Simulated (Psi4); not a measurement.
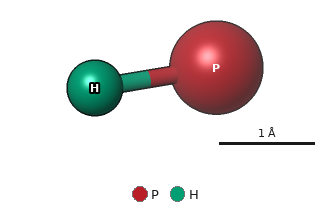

*The input geometry (ball-and-stick view, seen at a tilt).*

**Property calculation, with input and output: PH**

System: PH, multiplicity 3.
Method: CASSCF/cc-pVTZ, ROHF (Psi4 1.11).

The geometry comes from this level: GFN2-xTB.

**Input (job.in)**
```
memory 1600 MB

molecule m {
  0 3
  P      0.00000000     0.00000000     0.00000000
  H      0.00000000     0.00000000     2.64385913
  units bohr
  symmetry c1
}

set {
  basis cc-pVTZ
  reference rohf
  puream true
  scf_type df
  restricted_docc [4]
  active [8]
  mcscf_type df
  mcscf_maxiter 80
  mcscf_r_convergence 0.0001
  mcscf_e_convergence 1e-06
  nat_orbs true
  maxiter 150
}

e_tot, wfn = energy("casscf", return_wfn=True)
oeprop(wfn, "DIPOLE", "QUADRUPOLE", "MULLIKEN_CHARGES", "LOWDIN_CHARGES", title="CASSCF")
print_variables()
```

Hardware: 1 thread of Intel Xeon (Granite Rapids), 64 GiB of memory available, shared host.

Launch command:
```bash
psi4 -n 1 job.in job.out
```

**The program's output**
```
Psi4 1.11 release

   => Loading Basis Set <=

    Name: CC-PVTZ
    Role: ORBITAL
    Keyword: BASIS

         ---------------------------------------------------------
                                   SCF
                             ROHF Reference
                        1 Threads,   1525 MiB Core
         ---------------------------------------------------------

  ==> Geometry <==

    Molecular point group: c1
    Full point group: C_inf_v

    Geometry (in Bohr), charge = 0, multiplicity = 3:

       Center              X                  Y                   Z               Mass
    ------------   -----------------  -----------------  -----------------  -----------------
         P            0.000000000000     0.000000000000    -0.083315046572    30.973761998420
         H            0.000000000000     0.000000000000     2.560544083428     1.007825032230

  Running in c1 symmetry.

  Rotational constants: A = ************  B =      8.82345  C =      8.82345 [cm^-1]
  Rotational constants: A = ************  B = 264520.43248  C = 264520.43248 [MHz]
  Nuclear repulsion =    5.673524670733875

  Charge       = 0
  Multiplicity = 3
  Electrons    = 16
  Nalpha       = 9
  Nbeta        = 7

  ==> Algorithm <==

  SCF Algorithm Type is DF.
  DIIS enabled.
  MOM disabled.
  Fractional occupation disabled.
  Guess Type is SAD.
  Energy threshold   = 1.00e-08
  Density threshold  = 1.00e-08
  Integral threshold = 1.00e-12

  ==> Primary Basis <==

  Basis Set: CC-PVTZ
    Blend: CC-PVTZ
    Number of shells: 18
    Number of basis functions: 48
    Number of Cartesian functions: 54
    Spherical Harmonics?: true
    Max angular momentum: 3

   => Loading Basis Set <=

    Name: (CC-PVTZ AUX)
    Role: JKFIT
    Keyword: DF_BASIS_SCF

  ==> Integral Setup <==

  DFHelper Memory: AOs need 0.003 GiB; user supplied 1.118 GiB.
  SCF_SUBTYPE=INCORE selected. In-core MEM_DF algorithm will be used.
  Using in-core AOs.

  ==> MemDFJK: Density-Fitted J/K Matrices <==

    J tasked:                   Yes
    K tasked:                   Yes
    wK tasked:                   No
    Memory [MiB]:              1144
    Algorithm:                 Core
    Schwarz Cutoff:           1E-12
    Mask sparsity (%):       0.0000
    Fitting Condition:        1E-10

   => Auxiliary Basis Set <=

  Basis Set: (CC-PVTZ AUX)
    Blend: CC-PVTZ-JKFIT
    Number of shells: 47
    Number of basis functions: 151
    Number of Cartesian functions: 180
    Spherical Harmonics?: true
    Max angular momentum: 4

  Minimum eigenvalue in the overlap matrix is 4.0496214789E-03.
  Reciprocal condition number of the overlap matrix is 1.0251781575E-03.
    Using symmetric orthogonalization.

  ==> Pre-Iterations <==

  SCF Guess: Superposition of Atomic Densities via on-the-fly atomic UHF (no occupation information).

   -------------------------
    Irrep   Nso     Nmo
   -------------------------
     A         48      48
   -------------------------
    Total      48      48
   -------------------------

  ==> Iterations <==

                           Total Energy        Delta E     RMS |[F,P]|

   @DF-ROHF iter SAD:  -340.68938836978623   -3.40689e+02   0.00000e+00
   @DF-ROHF iter   1:  -341.28149221688454   -5.92104e-01   1.87546e-03 DIIS
   @DF-ROHF iter   2:  -341.28967389466146   -8.18168e-03   4.42918e-04 DIIS
   @DF-ROHF iter   3:  -341.29032413457014   -6.50240e-04   1.31562e-04 DIIS
   @DF-ROHF iter   4:  -341.29044352352111   -1.19389e-04   3.34392e-05 DIIS
   @DF-ROHF iter   5:  -341.29045037477795   -6.85126e-06   4.81538e-06 DIIS
   @DF-ROHF iter   6:  -341.29045052162013   -1.46842e-07   1.01586e-06 DIIS
   @DF-ROHF iter   7:  -341.29045052747045   -5.85032e-09   2.24439e-07 DIIS
   @DF-ROHF iter   8:  -341.29045052779389   -3.23439e-10   4.09131e-08 DIIS
   @DF-ROHF iter   9:  -341.29045052780361   -9.72022e-12   3.90580e-09 DIIS
  Energy and wave function converged.

  ==> Post-Iterations <==

    Orbital Energies [Eh]
    ---------------------

    Doubly Occupied:

       1A    -79.960753     2A     -7.503293     3A     -5.393988
       4A     -5.393988     5A     -5.393969     6A     -0.775770
       7A     -0.458329

    Singly Occupied:

       8A     -0.157240     9A     -0.157240

    Virtual:

      10A      0.160178    11A      0.293990    12A      0.418814
      13A      0.418962    14A      0.418962    15A      0.439538
      16A      0.439538    17A      0.463735    18A      0.463735
      19A      0.541733    20A      0.762927    21A      1.013592
      22A      1.013592    23A      1.286384    24A      1.513285
      25A      1.513285    26A      1.525428    27A      1.525428
      28A      1.582537    29A      1.582537    30A      1.588790
      31A      1.588790    32A      1.744312    33A      1.844363
      34A      1.844363    35A      1.897859    36A      2.240314
      37A      2.240314    38A      2.416085    39A      2.787260
      40A      3.569017    41A      3.569017    42A      3.672441
      43A      3.912155    44A      3.912155    45A      4.246861
      46A      4.246861    47A      4.408918    48A      5.256972

    Final Occupation by Irrep:
              A
    DOCC [     7 ]
    SOCC [     2 ]
    NA   [     9 ]
    NB   [     7 ]

  @DF-ROHF Final Energy:  -341.29045052780361

   => Energetics <=

    Nuclear Repulsion Energy =              5.6735246707338751
    One-Electron Energy =                -483.4114692672742422
    Two-Electron Energy =                 136.4474940687367450
    Total Energy =                       -341.2904505278036140

Computation Completed

Properties will be evaluated at   0.000000,   0.000000,   0.000000 [a0]

Properties computed using the SCF density matrix

 Multipole Moments:

 ------------------------------------------------------------------------------------
     Multipole            Electronic (a.u.)      Nuclear  (a.u.)        Total (a.u.)
 ------------------------------------------------------------------------------------

 L = 1.  Multiply by 2.5417464519 to convert [e a0] to [Debye]
 Dipole X            :         -0.0000000            0.0000000           -0.0000000
 Dipole Y            :         -0.0000000            0.0000000           -0.0000000
 Dipole Z            :         -1.0857813            1.3108184            0.2250370
 Magnitude           :                                                    0.2250370

 ------------------------------------------------------------------------------------

	total time  =          1 seconds =       0.02 minutes
  Constructing Basis Sets for MCSCF...

   => Loading Basis Set <=

    Name: (CC-PVTZ AUX)
    Role: JKFIT
    Keyword: DF_BASIS_SCF

         ---------------------------------------------------------
                Multi-Configurational Self-Consistent Field
                            (a 'D E T C I' module)

         ---------------------------------------------------------

Warning: iopen=0,opentype!=closed. Making iopen=1

   ==> Parameters <==

    EX LEVEL       =        8      H0 BLOCKSIZE  =     1000
    VAL EX LEVEL   =        0      H0 GUESS SIZE =     1000
    H0COUPLINGSIZE =        0      H0 COUPLING   =       NO
    MAXITER        =       12      NUM PRINT     =       20
    NUM ROOTS      =        1      ICORE         =        1
    PRINT LVL      =        1      FCI           =      YES
    R CONV         = 1.00e-07      MIXED         =      YES
    E CONV         = 1.00e-06      MIXED4        =      YES
    R4S            =       NO      REPL OTF      =       NO
    DIAG METHOD    =      SEM      FOLLOW ROOT   =        0
    PRECONDITIONER = DAVIDSON      UPDATE        = DAVIDSON
    S              =   1.0000      Ms0           =       NO
    GUESS VECTOR   =  H0BLOCK      OPENTYPE      = HIGHSPIN
    COLLAPSE SIZE  =        1      HD AVG        = EVANGELISTI
    MAX NUM VECS   =       13      REF SYM       =     AUTO
    IOPEN        =      YES

    EX ALLOW       =  1  1  1  1  1  1  1  1
    STATE AVERAGE  =  0(1.00)

   ==> CI Orbital and Space information <==

   ------------------------------------
               Space    Total     A
   ------------------------------------
                 Nso       48    48
                 Nmo       48    48
               Ndocc        7     7
               Nsocc        2     2
   ------------------------------------
               MCSCF Spaces
   ------------------------------------
         Frozen DOCC        0     0
     Restricted DOCC        4     4
              Active        8     8
     Restricted UOCC       36    36
         Frozen UOCC        0     0
   ------------------------------------

   ==> Setting up CI strings <==

    There are 56 alpha and 56 beta strings
    The CI space requires 3136 (3.14E+03) determinants and 1 blocks

   ==> Setting up DF-MCSCF integrals <==

  DFHelper Memory: AOs need 0.003 GiB; user supplied 1.192 GiB.
  SCF_SUBTYPE=INCORE selected. In-core MEM_DF algorithm will be used.
  Using in-core AOs.

  ==> MemDFJK: Density-Fitted J/K Matrices <==

    J tasked:                   Yes
    K tasked:                   Yes
    wK tasked:                   No
    Memory [MiB]:              1220
    Algorithm:                 Core
    Schwarz Cutoff:           1E-12
    Mask sparsity (%):       0.0000
    Fitting Condition:        1E-10

   => Auxiliary Basis Set <=

  Basis Set: (CC-PVTZ AUX)
    Blend: CC-PVTZ-JKFIT
    Number of shells: 47
    Number of basis functions: 151
    Number of Cartesian functions: 180
    Spherical Harmonics?: true
    Max angular momentum: 4

  DFHelper Memory: AOs need 0.003 GiB; user supplied 1.192 GiB.
  SCF_SUBTYPE=INCORE selected. In-core MEM_DF algorithm will be used.
  Using in-core AOs.

   ==> Starting DF-MCSCF iterations <==

           Iter         Total Energy       Delta E   Orb RMS    CI RMS  NCI NORB
   @DF-MCSCF  1:   -341.307416938986   -1.6966e-02  1.94e-03  4.49e-07    6    1  Initial CI
      Warning! Maxstep = 0.50, scaling to 0.50
   @DF-MCSCF  2:   -341.314478203268   -7.0613e-03  1.74e-03  1.30e-06    7    1  TS
   @DF-MCSCF  3:   -341.320435995826   -5.9578e-03  1.27e-03  1.21e-06    8    1  TS
   @DF-MCSCF  4:   -341.323437416113   -3.0014e-03  9.51e-04  1.16e-06    7    1  TS, DIIS
   @DF-MCSCF  5:   -341.325524804561   -2.0874e-03  7.37e-04  3.04e-07    8    1  TS, DIIS
   @DF-MCSCF  6:   -341.326823622295   -1.2988e-03  6.67e-04  3.27e-07    8    1  TS, DIIS
   @DF-MCSCF  7:   -341.328070247177   -1.2466e-03  4.81e-04  5.31e-07    8    1  TS, DIIS
   @DF-MCSCF  8:   -341.328508394478   -4.3815e-04  3.45e-04  4.59e-07    8    1  TS, DIIS
   @DF-MCSCF  9:   -341.328812223166   -3.0383e-04  1.89e-04  1.50e-07    9    1  TS, DIIS
   @DF-MCSCF 10:   -341.328908574382   -9.6351e-05  9.83e-05  6.51e-08    9    1  TS, DIIS
   @DF-MCSCF 11:   -341.328949470539   -4.0896e-05  5.36e-05  7.42e-08    9    1  TS, DIIS
   @DF-MCSCF 12:   -341.328951653954   -2.1834e-06  3.06e-05  3.96e-08    8    1  TS, DIIS
   @DF-MCSCF 13:   -341.328954426269   -2.7723e-06  1.28e-05  1.28e-08    9    1  TS, DIIS
   @DF-MCSCF 14:   -341.328954716026   -2.8976e-07  8.22e-06  4.55e-09    9    1  TS, DIIS

          @DF-MCSCF has converged!

   @DF-MCSCF Final Energy: -341.328954716025635

   Computing CI Natural Orbitals

   ==> Starting CI iterations <==

    H0 Block Eigenvalue = -341.32843513

    Simultaneous Expansion Method (Block Davidson Method)
    Using 1 initial trial vectors

     Iter   Root       Total Energy       Delta E      C RMS

   @CI  0:     0   -341.328435130898   -2.8410E+01   7.5172E-02
   @CI  1:     0   -341.328951049576   -5.1592E-04   5.5312E-03
   @CI  2:     0   -341.328954670843   -3.6213E-06   5.3842E-04
   @CI  3:     0   -341.328954711846   -4.1002E-08   1.2182E-04 c

   ==> Energetics <==

    SCF energy =         -341.290450527803614
    Total MCSCF energy = -341.328954716025635

   ==> MCSCF root 0 information <==

    MCSCF Root 0 energy =  -341.328954711845654

   Active Space Natural occupation numbers:

         A   1.999892         A   1.979780         A   1.966038
         A   1.000000         A   1.000000         A   0.040071
         A   0.010512         A   0.003708

   The 20 most important determinants:

    *   1   -0.982928  (    0,    0)  5AX 6AX 7AX 8AA 9AA
    *   2    0.103165  (    3,   10)  5AX 6AX 8AA 9AA 10AX
    *   3    0.046712  (    4,    0)  5AX 6AB 7AX 8AA 9AA 10AA
    *   4   -0.046601  (    1,    5)  5AX 6AA 7AX 8AA 9AB 10AA
    *   5    0.046601  (    2,    2)  5AX 6AA 7AX 8AB 9AA 10AA
    *   6   -0.046489  (    0,   11)  5AX 6AA 7AX 8AA 9AA 10AB
    *   7    0.037942  (    4,   11)  5AX 7AX 8AA 9AA 10AX
    *   8   -0.035340  (    8,   11)  5AX 6AA 7AB 8AA 9AA 10AB 11AA
    *   9    0.030940  (   23,   35)  5AX 6AX 8AA 9AA 12AX
    *  10   -0.030428  (    4,   20)  5AX 6AB 7AA 8AA 9AA 10AA 11AB
    *  11    0.028077  (    9,   21)  5AX 7AX 8AA 9AA 11AX
    *  12    0.023576  (    8,   20)  5AX 6AX 8AA 9AA 11AX
    *  13    0.023308  (    0,   20)  5AX 6AX 7AA 8AA 9AA 11AB
    *  14    0.023054  (    6,    4)  5AX 6AX 7AA 8AA 9AB 11AA
    *  15   -0.023054  (    7,    1)  5AX 6AX 7AA 8AB 9AA 11AA
    *  16   -0.022799  (    8,    0)  5AX 6AX 7AB 8AA 9AA 11AA
    *  17    0.022531  (    0,   10)  5AX 6AX 7AA 8AA 9AA 10AB
    *  18    0.022384  (    1,    4)  5AX 6AX 7AA 8AA 9AB 10AA
    *  19   -0.022384  (    2,    1)  5AX 6AX 7AA 8AB 9AA 10AA
    *  20   -0.022236  (    3,    0)  5AX 6AX 7AB 8AA 9AA 10AA

Properties will be evaluated at   0.000000,   0.000000,   0.000000 [a0]

Properties computed using the CASSCF density matrix

 Multipole Moments:

 ------------------------------------------------------------------------------------
     Multipole            Electronic (a.u.)      Nuclear  (a.u.)        Total (a.u.)
 ------------------------------------------------------------------------------------

 L = 1.  Multiply by 2.5417464519 to convert [e a0] to [Debye]
 Dipole X            :         -0.0000000            0.0000000           -0.0000000
 Dipole Y            :         -0.0000000            0.0000000           -0.0000000
 Dipole Z            :         -1.0748770            1.3108184            0.2359414
 Magnitude           :                                                    0.2359414

 ------------------------------------------------------------------------------------

Properties will be evaluated at   0.000000,   0.000000,   0.000000 [a0]

Properties computed using the CASSCF density matrix

 Multipole Moments:

 ------------------------------------------------------------------------------------
     Multipole            Electronic (a.u.)      Nuclear  (a.u.)        Total (a.u.)
 ------------------------------------------------------------------------------------

 L = 1.  Multiply by 2.5417464519 to convert [e a0] to [Debye]
 Dipole X            :         -0.0000000            0.0000000           -0.0000000
 Dipole Y            :         -0.0000000            0.0000000           -0.0000000
 Dipole Z            :         -1.0748770            1.3108184            0.2359414
 Magnitude           :                                                    0.2359414

 L = 2.  Multiply by 1.3450342976 to convert [e a0^2] to [Debye ang]
 Quadrupole XX       :        -10.5763531            0.0000000          -10.5763531
 Quadrupole XY       :          0.0000000            0.0000000            0.0000000
 Quadrupole XZ       :         -0.0000000            0.0000000           -0.0000000
 Quadrupole YY       :        -10.5763531            0.0000000          -10.5763531
 Quadrupole YZ       :         -0.0000000            0.0000000           -0.0000000
 Quadrupole ZZ       :        -17.1138843            6.6605070          -10.4533773
 Traceless XX        :          2.1791771           -2.2201690           -0.0409919
 Traceless YY        :          2.1791771           -2.2201690           -0.0409919
 Traceless ZZ        :         -4.3583541            4.4403380            0.0819838

 ------------------------------------------------------------------------------------
  Mulliken Charges: (a.u.)
   Center  Symbol    Alpha    Beta     Spin     Total
       1     P     8.53971  6.49692  2.04279 -0.03663
       2     H     0.46029  0.50308 -0.04279  0.03663

   Total alpha =  9.00000, Total beta =  7.00000, Total charge = -0.00000

  Lowdin Charges: (a.u.)
   Center  Symbol    Alpha    Beta     Spin     Total
       1     P     8.38288  6.43215  1.95073  0.18497
       2     H     0.61712  0.56785  0.04927 -0.18497

  Total alpha =  9.00000, Total beta =  7.00000, Total charge = -0.00000

  Variable Map:
  ----------------------------------------------------------------------------
  "CI CORRELATION ENERGY"        =>      -0.038504184042
  "CI ROOT 0 CORRELATION ENERGY" =>      -0.038504184042
  "CI ROOT 0 TOTAL ENERGY"       =>    -341.328954711846
  "CI TOTAL ENERGY"              =>    -341.328954711846
  "CURRENT CORRELATION ENERGY"   =>      -0.038504184042
  "CURRENT ENERGY"               =>    -341.328954711846
  "CURRENT REFERENCE ENERGY"     =>    -341.290450527804
  "DD SOLVATION ENERGY"          =>       0.000000000000
  "DETCI AVG DVEC NORM"          =>       0.000121821378
  "FCI CORRELATION ENERGY"       =>      -0.038504184042
  "FCI TOTAL ENERGY"             =>    -341.328954711846
  "HF KINETIC ENERGY"            =>     341.314623345275
  "HF POTENTIAL ENERGY"          =>    -682.605073873078
  "HF TOTAL ENERGY"              =>    -341.290450527804
  "HF VIRIAL RATIO"              =>       1.999929177317
  "MCSCF TOTAL ENERGY"           =>    -341.328954711846
  "NUCLEAR REPULSION ENERGY"     =>       5.673524670734
  "ONE-ELECTRON ENERGY"          =>    -483.411469267274
  "PCM POLARIZATION ENERGY"      =>       0.000000000000
  "PE ENERGY"                    =>       0.000000000000
  "SCF ITERATION ENERGY"         =>    -341.290450527804
  "SCF ITERATIONS"               =>       9.000000000000
  "SCF TOTAL ENERGY"             =>    -341.290450527804
  "TWO-ELECTRON ENERGY"          =>     136.447494068737

  Array Variable Map:
  ----------------------------------------------------------------------------
  "CASSCF DIPOLE"                =>      -0.000000000002 ... 0.235941356461 1 by 3
  "CASSCF QUADRUPOLE"            =>     -10.576353088823 ... -10.453377331527 1 by 6
  "CURRENT DIPOLE"               =>      -0.000000000000 ... 0.225037049851 1 by 3
  "SCF DIPOLE"                   =>      -0.000000000000 ... 0.225037049851 1 by 3
  "SCF TOTAL ENERGIES"           =>    -340.689388369786 ... -341.290450527804 1 by 10

    Psi4 run time: 0:00:06.95
```

**Key numbers**

```csv
quantity,value
outcome,converged
total energy,−341.328955 hartree
SCF energy,−341.290451 hartree
CASSCF energy,−341.328955 hartree
correlation energy,−0.038504 hartree
basis functions,48
wall time,7.8 s
peak memory,0.29 GiB
```

**Remarks**

The record of the run, not the program, notes: active space taken by orbital order; may be a local solution.
